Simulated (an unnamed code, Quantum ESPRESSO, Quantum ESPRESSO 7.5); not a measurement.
# 1T-HfO2, 2 layers, AB stacking in a field-effect set-up

Aim: where the induced charge goes and how the bands change when 1T-HfO2, 2 layers, AB stacking is doped by a gate.

Calculated with Quantum ESPRESSO 7.5; plane-wave DFT, PBE, GBRV ultrasoft pseudopotentials (geometry by the unnamed code with PAW datasets; geometry under PBE-D3(BJ)).

## Step 1: The starting structure

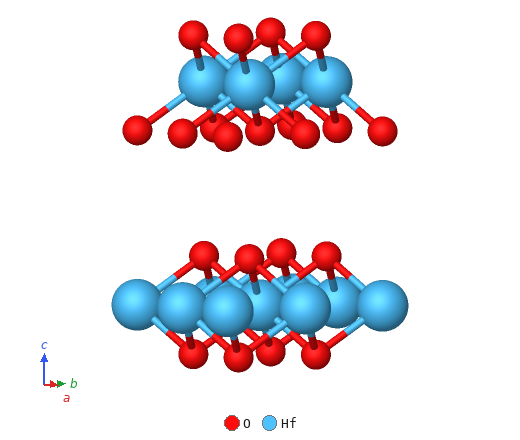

Start, viewed from the side, with the c axis up; oxygen red, hafnium blue. 2×2×1 cells are drawn. Bonds to atoms that aren't drawn are left out. Some periodic images of atoms are drawn too.

The cell holds 6 atoms: 4 O and 2 Hf. Cell: a = 3.240 Å, b = 3.240 Å, c = 30.337 Å, α = 90.0°, β = 90.0°, γ = 120.0°. It derives from HfO2. Vacuum lies along c.

This sheet is a model structure: its symmetry is held, and its stability is not tested here.

## Step 2: Relaxation with the unnamed code

A relaxation in the unnamed code fixes the structure of this slab for the runs on it.

File input.yaml:

```yaml
crystal:
  lattice:
    - [3.24, 0.0, 0.0]
    - [-1.62, 2.8059223083, 0.0]
    - [0.0, 0.0, 30.3371817517]
  atoms:
    - { symbol: O, position: [0.6666666667, 0.3333333333, 0.3625913603] }
    - { symbol: Hf, position: [0.0, 0.0, 0.4041013281] }
    - { symbol: O, position: [0.3333333333, 0.6666666667, 0.445611296] }
    - { symbol: O, position: [0.0, 0.0, 0.554388704] }
    - { symbol: Hf, position: [0.3333333333, 0.6666666667, 0.5958986719] }
    - { symbol: O, position: [0.6666666667, 0.3333333333, 0.6374086397] }
kpoints:
  mp_grid: { grid: [12, 12, 1] }
hamiltonian:
  xc: pbe
  dispersion: d3bj
scf:
  occupations: { method: fermi_dirac, width: 0.05 }
  convergence: { dr2_threshold: 1.0e-08 }
efield:
  axis: 3
  dipole_correction: true
  ramp_position: 0.97
  ramp_width: 0.04
relax:
  f_tol: 0.01
  cell: { fix: [c, alpha, beta] }
output:
  write_potential: true
  write_density: true
  volumetric_format: npy
```

On the command line:

```sh
dft run input.yaml --threads 4 --pin off --max-ram 8192MiB --backend cpu --events-out ev --progress --plain --runs-dir out
```

Numbers of over 12 decimals in the logs are rounded to 6 here.

Output:

```text
Warning: relax.cell: scf.convergence.dr2_threshold = 1e-8 eV is looser than the 6e-10 eV advised for a relaxation that steers and ends on the stress (1e-10 eV for each atom of the cell: 6). What an SCF threshold leaves in a stress goes as its square root, and in the free energy as the threshold itself, and one threshold admits the most on a small cell: [figures from the program's tests cut] Set scf.convergence.dr2_threshold to 6e-10 eV or tighter. The threshold is an SCF's pass mark: one that does not reach it within its budget of iterations ends unconverged, or closes short of it on a stop that the run arms, and scf.convergence.dr2_threshold's page says what that costs each kind of run
Engine: dft, aarch64-unknown-linux-gnu
Pseudopotentials: kind: paw
Pseudopotential: O, paw, valence charge 6, recommended cutoff 420 eV (normal), O.paw
Pseudopotential: Hf, paw, valence charge 26, recommended cutoff 420 eV (normal), Hf.paw
Functional definition: PBE
  parameter kappa = 0.804
  parameter beta = 0.066725
  exchange = pbe_x(kappa = kappa, mu = beta*pi^2/3)
  correlation = pbe_c(beta = beta)
Crystal: 6 atoms, lattice volume = 275.801 Å³
Basis set: ecut = 420 eV, 5477 PW (Γ), exchange–correlation on 48×48×432 points (8 copies of the dense FFT grid, shifted against one another)
Bands: 46, of which v1, the nominal top of the filled ones, is band 38 counted from 1 (37 counted from 0)
Symmetry: 6 space group operations
k-points: 19 of 144 (time reversal used)
Non-local potential: O, projectors of the file, l = 0: 2, l = 1: 2, l = 2: 1
Non-local potential: Hf, projectors of the file, l = 0: 3, l = 1: 2, l = 2: 2, l = 3: 3
PAW form: soft (Blöchl's): semilocal exchange-correlation on the pseudo side does not see the compensation charge
PAW one-centre angular grid: O, 110 points (default); XC on 64 Gauss nodes
PAW one-centre angular grid: Hf, 590 points (default); XC on 64 Gauss nodes
Initial density: superposition of atomic densities (neutral atoms: chi_scale 0, normalization atom), corrected by the library's trained network
Initial wavefunctions: pseudopotential atomic-orbital guess
Functional: x = pbe(κ = 0.804, μ = 0.219515), c = pbe(β = 0.066725)
SCF iter   1: F=—  HF=-33720.259978 eV  |F-HF|=—  |Δ(HF+E_count)|=         —  Δρ=2.26e-3  dr2=1.95e-2  ethr=1.77e-3  p=-0.000 e·Å  D=-3.65e-7 V/Å  ΔV_dip=0.00 eV  dr2_dipole=1.24e-8  V_vac-E_F(+/−)=7.07/7.07 eV  ⟨swp⟩=7.5  Hψ=3639  notcnv=0  defer=9
efield: sawtooth ramp at fractional position 0.9700 (set: `efield.ramp_position`, or a place that a band, a saddle search or an elastic batch's reference lends), width 0.0400; the density the first Hamiltonian is built on has a dipole p = -0.000 e·Å; the dipole correction subtracts the counter field D = -3.65e-7 V/Å, which shifts the + side's vacuum level by +0.00 eV against the − side's; the planar-averaged density in the ramp window peaks in size at 6.3e-7 e/Å³
preconditioner: auto → Resta (q_TF=auto, 2.201 Å⁻¹)  ε∞=2.2  [insulator: Δε(μ)=3.166 eV  Ē_g=17.059 eV  σ=0.050 eV  W_gap=1.00  n_scr=20 (ndim 8)  ℏωp=19.0 eV  f_vac=0.680  D(μ)=0.00/eV (n_scr^D=0)  ε∞_Penn≈2.2  vacuum switching on, ρ_ref=2.1e-2 e/Å³]
SCF iter   2: F=—  HF=-33720.263581 eV  |F-HF|=—  |Δ(HF+E_count)|=   3.60e-3  Δρ=2.31e-3  dr2=1.96e-2  ethr=2.56e-5  p=0.000 e·Å  D=3.51e-5 V/Å  ΔV_dip=-0.00 eV  dr2_dipole=1.14e-8  V_vac-E_F(+/−)=7.06/7.06 eV  ⟨swp⟩=2.0  Hψ=1842  notcnv=0  defer=50
SCF iter   3: F=—  HF=-33720.261346 eV  |F-HF|=—  |Δ(HF+E_count)|=   2.24e-3  Δρ=7.49e-4  dr2=2.11e-3  ethr=2.56e-5  p=0.000 e·Å  D=1.84e-5 V/Å  ΔV_dip=-0.00 eV  dr2_dipole=2.51e-10  V_vac-E_F(+/−)=7.12/7.12 eV  ⟨swp⟩=2.0  Hψ=1219  notcnv=0  defer=50
SCF iter   4: F=—  HF=-33720.261622 eV  |F-HF|=—  |Δ(HF+E_count)|=   2.76e-4  Δρ=4.98e-4  dr2=7.64e-4  ethr=2.77e-6  p=0.000 e·Å  D=6.06e-6 V/Å  ΔV_dip=-0.00 eV  dr2_dipole=1.58e-10  V_vac-E_F(+/−)=7.13/7.13 eV  ⟨swp⟩=3.0  Hψ=1359  notcnv=0  defer=50
SCF iter   5: F=—  HF=-33720.261690 eV  |F-HF|=—  |Δ(HF+E_count)|=   6.71e-5  Δρ=7.98e-5  dr2=1.32e-5  ethr=1.01e-6  p=0.000 e·Å  D=1.01e-7 V/Å  ΔV_dip=-0.00 eV  dr2_dipole=4.50e-11  V_vac-E_F(+/−)=7.15/7.15 eV  ⟨swp⟩=2.0  Hψ=1052  notcnv=0  defer=50
SCF iter   6: F=—  HF=-33720.261719 eV  |F-HF|=—  |Δ(HF+E_count)|=   2.98e-5  Δρ=3.23e-5  dr2=2.12e-6  ethr=1.74e-8  p=0.000 e·Å  D=3.49e-6 V/Å  ΔV_dip=-0.00 eV  dr2_dipole=1.02e-10  V_vac-E_F(+/−)=7.16/7.16 eV  ⟨swp⟩=2.4  Hψ=1718  notcnv=0  defer=50
SCF iter   7: F=—  HF=-33720.261717 eV  |F-HF|=—  |Δ(HF+E_count)|=   2.20e-6  Δρ=9.30e-6  dr2=1.67e-7  ethr=2.79e-9  p=0.000 e·Å  D=6.90e-7 V/Å  ΔV_dip=-0.00 eV  dr2_dipole=9.74e-11  V_vac-E_F(+/−)=7.16/7.16 eV  ⟨swp⟩=2.1  Hψ=1359  notcnv=0  defer=50
SCF iter   8: F=—  HF=-33720.261717 eV  |F-HF|=—  |Δ(HF+E_count)|=   2.69e-7  Δρ=2.86e-6  dr2=2.23e-8  ethr=2.20e-10  p=0.000 e·Å  D=5.56e-6 V/Å  ΔV_dip=-0.00 eV  dr2_dipole=1.51e-9  V_vac-E_F(+/−)=7.16/7.16 eV  ⟨swp⟩=2.1  Hψ=1493  notcnv=0  defer=50
SCF iter   9: F=—  HF=-33720.261717 eV  |F-HF|=—  |Δ(HF+E_count)|=   4.77e-8  Δρ=2.32e-6  dr2=2.14e-8  ethr=1.32e-11  p=-0.000 e·Å  D=-4.79e-6 V/Å  ΔV_dip=0.00 eV  dr2_dipole=2.77e-9  V_vac-E_F(+/−)=7.16/7.16 eV  ⟨swp⟩=10.2  Hψ=6772  notcnv=0
SCF iter  10: F=-33720.261717 eV  HF=-33720.261717 eV  |F-HF|=1.99e-9  |Δ(HF+E_count)|=  7.28e-11  Δρ=7.59e-7  dr2=1.22e-9  ethr=1.32e-11  p=0.000 e·Å  D=2.04e-6 V/Å  ΔV_dip=-0.00 eV  dr2_dipole=6.56e-11  V_vac-E_F(+/−)=7.16/7.16 eV  ⟨swp⟩=7.5  Hψ=5989  notcnv=0
SCF 1 converged in 10 iterations: F = -33720.261717 eV  dr2 = 1.22e-9
  greatest PAW one-centre occupation: 0.999 electrons in one spin orbital (limit 2), on the Hf atom at site 1 (counted from 0), in its partial waves of l = 0
relax step   1: F+E_penalty+E_count = -33720.26171740 eV  Δ(F+E_penalty+E_count) = +0.000e0 eV  max|allowed force component| = 4.064e0 eV/Å  Δτ_max = 0.0000 Å  P = -7.397 GPa  Ω = 275.801 Å³  fix = [c, alpha, beta]  reactions: c -12.123 GPa  (10 SCF iters, accepted)
Crystal: 6 atoms, lattice volume = 273.843 Å³
Basis set: ecut = 420 eV, 5453 PW (Γ), exchange–correlation on 48×48×432 points (8 copies of the dense FFT grid, shifted against one another)
Initial density: handed on by an earlier stage of this run
Initial wavefunctions: those handed on with the density
iter 1 solved again at ethr=1.30e-3 eV; its pass at ethr=3.10e-3 eV (dr2=9.90e-1 eV) is discarded
[...]
relax step   6: F+E_penalty+E_count = -33722.86971424 eV  Δ(F+E_penalty+E_count) = -4.016e-2 eV  max|allowed force component| = 8.516e-2 eV/Å  Δτ_max = 0.1959 Å  P = -0.176 GPa  Ω = 276.704 Å³  energy of the carried Pulay correction = -1.118e-3 eV  fix = [c, alpha, beta]  reactions: c -0.389 GPa  (10 SCF iters, accepted)
[...]
relax step   7: F+E_penalty+E_count = -33722.88418471 eV  Δ(F+E_penalty+E_count) = -1.447e-2 eV  max|allowed force component| = 1.288e-1 eV/Å  Δτ_max = 0.1949 Å  P = +0.130 GPa  Ω = 277.704 Å³  energy of the carried Pulay correction = -2.352e-3 eV  fix = [c, alpha, beta]  reactions: c -0.094 GPa  (10 SCF iters, accepted)
[...]
relax step   8: F+E_penalty+E_count = -33722.88338852 eV  Δ(F+E_penalty+E_count) = +7.962e-4 eV  max|allowed force component| = 2.607e-2 eV/Å  Δτ_max = 0.0237 Å  P = -0.101 GPa  Ω = 280.047 Å³  energy of the carried Pulay correction = -5.224e-3 eV  fix = [c, alpha, beta]  reactions: c -0.015 GPa  (8 SCF iters, accepted)
[...]
relax step   9: F+E_penalty+E_count = -33722.88463843 eV  Δ(F+E_penalty+E_count) = -1.250e-3 eV  max|allowed force component| = 8.438e-4 eV/Å  Δτ_max = 0.0051 Å  P = -0.006 GPa  Ω = 279.340 Å³  energy of the carried Pulay correction = -4.360e-3 eV  fix = [c, alpha, beta]  reactions: c -0.013 GPa  (7 SCF iters, accepted)
Initial wavefunctions: pseudopotential atomic-orbital guess (no wavefunctions were taken with the density)
iter 1 solved again at ethr=5.08e-7 eV; its pass at ethr=3.10e-3 eV (dr2=3.86e-4 eV) is discarded
SCF iter   1: F=—  HF=-33722.888888 eV  |F-HF|=—  |Δ(HF+E_count)|=         —  Δρ=7.73e-5  dr2=1.85e-6  ethr=5.08e-7  p=0.000 e·Å  D=1.29e-6 V/Å  ΔV_dip=-0.00 eV  dr2_dipole=2.69e-13  V_vac-E_F(+/−)=5.44/5.44 eV  ⟨swp⟩=4.0  Hψ=6457  notcnv=0
efield: sawtooth ramp at fractional position 0.9700 (set: `efield.ramp_position`, or a place that a band, a saddle search or an elastic batch's reference lends), width 0.0400; the density the first Hamiltonian is built on has a dipole p = 0.000 e·Å; the dipole correction subtracts the counter field D = 1.29e-6 V/Å, which shifts the + side's vacuum level by -0.00 eV against the − side's; the planar-averaged density in the ramp window peaks in size at 1.1e-6 e/Å³
preconditioner: auto → Resta (q_TF=auto, 2.196 Å⁻¹)  ε∞=2.1  [insulator: Δε(μ)=4.485 eV  Ē_g=17.720 eV  σ=0.050 eV  W_gap=1.00  n_scr=20 (ndim 8)  ℏωp=18.9 eV  f_vac=0.719  D(μ)=0.00/eV (n_scr^D=0)  ε∞_Penn≈2.1  vacuum switching on, ρ_ref=2.3e-2 e/Å³]
SCF iter   2: F=—  HF=-33722.889247 eV  |F-HF|=—  |Δ(HF+E_count)|=   3.59e-4  Δρ=3.82e-5  dr2=8.05e-7  ethr=2.44e-9  p=0.000 e·Å  D=1.39e-6 V/Å  ΔV_dip=-0.00 eV  dr2_dipole=7.27e-13  V_vac-E_F(+/−)=5.44/5.44 eV  ⟨swp⟩=2.9  Hψ=1807  notcnv=0
SCF iter   3: F=—  HF=-33722.889397 eV  |F-HF|=—  |Δ(HF+E_count)|=   1.50e-4  Δρ=1.87e-5  dr2=1.50e-7  ethr=1.06e-9  p=0.000 e·Å  D=1.12e-6 V/Å  ΔV_dip=-0.00 eV  dr2_dipole=1.71e-13  V_vac-E_F(+/−)=5.44/5.44 eV  ⟨swp⟩=2.2  Hψ=1517  notcnv=0
SCF iter   4: F=-33722.889470 eV  HF=-33722.889469 eV  |F-HF|=9.93e-7  |Δ(HF+E_count)|=   7.19e-5  Δρ=2.36e-6  dr2=8.23e-9  ethr=1.32e-11  p=0.000 e·Å  D=1.17e-6 V/Å  ΔV_dip=-0.00 eV  dr2_dipole=9.82e-15  V_vac-E_F(+/−)=5.44/5.44 eV  ⟨swp⟩=14.4  Hψ=8107  notcnv=0
SCF 10 converged in 4 iterations: F = -33722.889470 eV  dr2 = 8.23e-9
relax step  10: F+E_penalty+E_count = -33722.88947040 eV  Δ(F+E_penalty+E_count) = -4.832e-3 eV  max|allowed force component| = 1.135e-3 eV/Å  Δτ_max = 0.0000 Å  P = +0.028 GPa  Ω = 279.340 Å³  fix = [c, alpha, beta]  reactions: c +0.004 GPa  stress off target by 3.99e-2 GPa on what of the cell is left free  SCF on the basis re-selected at this cell (its energy is not comparable with the rows above)  (4 SCF iters)
basis re-selected at this cell: Δ(F+E_penalty+E_count) = -4.832e-3 eV, ΔP = +0.034 GPa vs the last step (what re-selecting the basis moved, of the pressure what is left beyond the Pulay correction that the steps carried, after the strain that the cell walked since its last selection, with what the two solves' SCF thresholds leave and, on support functions, any second-order correction that the steps lacked; it is no m [...]
WARN: The output density's exchange-correlation potential varies sharply where the density is thin. Do not read a vacuum level from v_tot or v_xc, or from such a field of the output density. On a cell that repeats whose density bears no net charge and no dipole along the vacuum's axis use v_es (v_loc + v_h of the components); under efield.dipole_correction with no amplitude use v_es + v_field, which holds any externa [...]
SCF converged after 4 iterations
Free energy (F): -33722.889470 eV
Harris-Foulkes:  -33722.889469 eV  (|F-HF|=9.93e-7)
Internal energy: -33722.889470 eV  (E = F + TS)
E sigma→0 (E₀):  -33722.889470 eV
Fermi energy:    -0.080555 eV
Dipole field:    D = 0.000001 V/Å  (p = 0.000002 e·Å, saw-weighted, corrected)
Work function:   Φ+ = 5.4432 eV   Φ− = 5.4432 eV
Levels:          The Fermi level and band energies are counted from a zero that moves with the ramp; work functions are not
--- Per-component energies (eV) ---
  E_band       = -1229.853409
  E_kinetic    = 1540.977949
  E_local      = -176685.841022  (includes V_loc(G=0)·N_el)
  E_nonlocal   = -2294.104353
  E_hartree    = 87204.930814
  E_xc         = -894.457605
  E_vxc        = -907.917074  (∫ρ·V_xc dr)
  E_paw        = -14486.484229  (= ΣΔE_a)
  E_vpaw       = 2707.155180  (= ΣTr[D̂ρ^β])
  E_aug_tail   = 0.009888  (compensation charges beyond the density's cutoff)
  E_efield     = 0.000000  (sawtooth field / dipole correction)
  E_vefield    = -0.000030  (∫n·V_field dr)
  E_ewald      = 71892.990925
  E_disp       = -0.911838  (pairwise vdW)
  E_smearing   = -0.000000  (= −TS)
  E_closure    = -0.000000  (closes the sum)
  Σ components = -33722.889470   (vs F -33722.889470, Δ=0.00e0)
--- Forces (eV/Å), atoms counted from 1 ---
  atom   1  O      0.00000000    -0.00000000    -0.00113475
  atom   2  Hf    -0.00000000     0.00000000    -0.00094116
  atom   3  O      0.00000000     0.00000000     0.00079851
  atom   4  O      0.00000000    -0.00000000    -0.00080217
  atom   5  Hf    -0.00000000    -0.00000000     0.00094480
  atom   6  O      0.00000000     0.00000000     0.00113551
  max |Σ_I F_I| component: 7.34e-7 eV/Å
--- Stress (GPa, compression-positive) ---
        0.039856       0.000000       0.000000
        0.000000       0.039856      -0.000000
        0.000000      -0.000000       0.003893
  P = ⅓ Tr σ = 0.0279 GPa (0.279 kbar)
--- Band table (eV; the first three rows and the last of 19) ---
  k-point 0: bands = [... 34 lower, -2.7917, -2.6692, -2.6692, -2.5440, 2.5871, 2.5871, 2.6551, 2.6551, ... 4 higher]
  k-point 1: bands = [... 34 lower, -2.9364, -2.9040, -2.7598, -2.4467, 2.6021, 2.6419, 2.7443, 2.8229, ... 4 higher]
  k-point 2: bands = [... 34 lower, -3.1633, -2.9844, -2.9608, -2.3830, 2.5377, 2.6432, 3.1519, 3.2417, ... 4 higher]
  k-point 18: bands = [... 34 lower, -3.5781, -3.4948, -2.9696, -2.9696, 2.6016, 2.6016, 3.7751, 3.8891, ... 4 higher]
--- Relaxed structure (9 steps of the walk, 9 accepted, 1 SCFs on fresh bases) ---
  F+E_penalty+E_count = -33722.88947040 eV   max|allowed force component| = 1.135e-3 eV/Å   (the final SCF, on the basis selected at the relaxed cell)
  cell:  # Å, volume = 279.3404 Å³
    - [3.260723, 7.669188274076416e-19, 0]
    - [-1.630362, 2.823869, 0]
    - [0, 0, 30.3371817517]
  atoms:
    - { symbol: O, position: [0.666667, 0.333333, 0.400899] }
    - { symbol: Hf, position: [-9.932175000051741e-18, 0, 0.432765] }
    - { symbol: O, position: [0.333333, 0.666667, 0.463923] }
    - { symbol: O, position: [6.3450890939888605e-18, 0, 0.536077] }
    - { symbol: Hf, position: [0.333333, 0.666667, 0.567235] }
    - { symbol: O, position: [0.666667, 0.333333, 0.599101] }
```

Wall time 56 s (4 threads of Arm Neoverse V2, shared host); peak memory 0.69 GiB; 3.6 min of CPU time.

The steps of the relaxation:

| step | energy less that of the first step (eV) | largest force component (eV/Å) | pressure (GPa) | volume (Å³) |
| --- | --- | --- | --- | --- |
| 1 | 0.0000 | 4.0643 | -7.40 | 275.80 |
| 2 | -2.2258 | 1.4525 | -2.44 | 273.84 |
| 3 | -2.4715 | 0.3898 | 1.14 | 272.89 |
| 4 | -2.5237 | 0.0497 | -0.27 | 277.02 |
| 5 | -2.5678 | 0.0769 | -0.27 | 276.56 |
| 6 | -2.6080 | 0.0852 | -0.18 | 276.70 |
| 7 | -2.6225 | 0.1288 | 0.13 | 277.70 |
| 8 | -2.6217 | 0.0261 | -0.10 | 280.05 |
| 9 | -2.6229 | 0.0008 | -0.01 | 279.34 |
| 10* | -2.6278 | 0.0011 | 0.03 | 279.34 |

Relaxation steps marked * repeat the geometry before them on a plane-wave basis chosen anew for their cell, so energy and pressure can jump there.

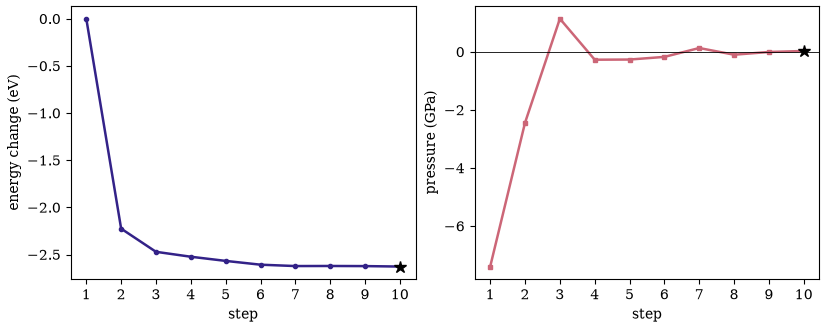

Energy and pressure along the relaxation. Stars mark steps on a basis chosen anew.

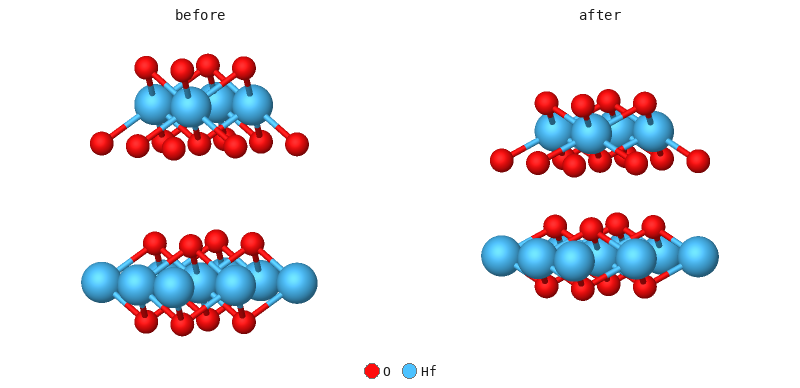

The structure before and after the relaxation, drawn at the same scale. Bonds to atoms that aren't drawn are left out.

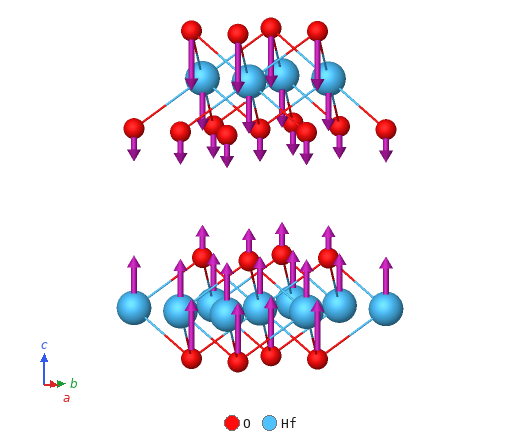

Displacements in the relaxation, exaggerated, measured against the changing cell; the longest in the cell stands for 1.16 Å. Bonds to atoms that aren't drawn are left out. 2×2×1 cells are drawn. Some periodic images of atoms are drawn too.

| cell as run | before | after | change |
| --- | --- | --- | --- |
| a (Å) | 3.240 | 3.261 | +0.6 % |
| b (Å) | 3.240 | 3.261 | +0.6 % |

The atoms that moved most (Å, along periodic axes as changes of fractional coordinates times the final cell, across vacuum about the mean position):

| atom | dx | dy | dz | length |
| --- | --- | --- | --- | --- |
| O1 | 0.000 | 0.000 | 1.162 | 1.162 |
| O6 | 0.000 | 0.000 | -1.162 | 1.162 |
| Hf5 | 0.000 | 0.000 | -0.870 | 0.870 |
| Hf2 | 0.000 | 0.000 | 0.870 | 0.870 |
| O3 | 0.000 | 0.000 | 0.556 | 0.556 |
| O4 | 0.000 | 0.000 | -0.556 | 0.556 |

The relaxed structure:

```xyz
6
Lattice="3.2607 0.0000 0.0000 -1.6304 2.8239 0.0000 0.0000 0.0000 30.3372" Properties=species:S:1:pos:R:3
O     1.6304    0.9413   12.1621
Hf    0.0000    0.0000   13.1289
O     0.0000    1.8826   14.0741
O     0.0000    0.0000   16.2631
Hf    0.0000    1.8826   17.2083
O     1.6304    0.9413   18.1750
```

Read from the output:

- free energy: -33722.8895 eV
- Fermi energy: -0.08055 eV
- gap by band count: 4.485 eV
- symmetry operations: 6
- dipole along the normal: 1.99e-6 e·Å
- vacuum level at the upper face over a Fermi level inside the gap: 5.443 eV
- vacuum level at the lower face over a Fermi level inside the gap: 5.443 eV

(Part 1 of 8 ends here.)

[Logs are printed without paths, hosts, clocks, repeated set-up lines and the standing remarks that a program may print on its own settings, such as how far it seeks lower states.]

[Hosts, paths, dates, database ids (printed as entryN), source tags and the programs' standing remarks are cut or masked in the printed files.]

[Maps of the electrostatic potential energy from the unnamed code leave out the sawtooth potential of an applied field or a dipole correction, so their vacuum need not be flat; planar profiles and work functions include it.]
